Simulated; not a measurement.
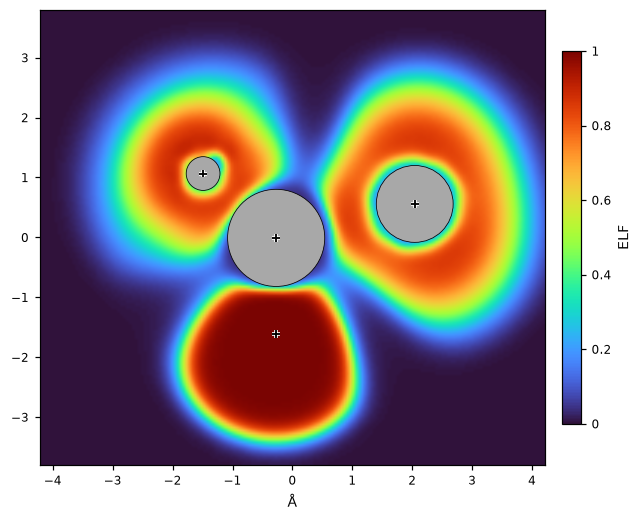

The ELF on a plane through atoms (crosses mark nuclei in the plane; grey discs cover the cores).

Method: RKS PBE0-D4/def2-TZVPPD.

Candidates:
A. AlBrHO (charge −1)
B. C2H4NSi (charge −1)

Question: Which system is this?

Answer: Candidate A: AlBrHO on the molecular plane, which holds O, Al, Br and H. Al–O (1.63 Å): the ELF peaks at about 0.85 in the valence shell of O, 0.6 Å from its nucleus, and is about 0.40 at the midpoint. Al–Br (2.38 Å): the ELF peaks at about 0.85 in the valence shell of Br, 1.1 Å from its nucleus, and is about 0.85 at the midpoint.

Time and hardware: of two timed runs behind this (PBE0-D4/def2-TZVPPD), the shorter needed 1.4 s of wall time and the longer 1.9 s, on 2 threads of AMD EPYC 9B45 or Intel Xeon Platinum 8488C. Shared hosts; development build.
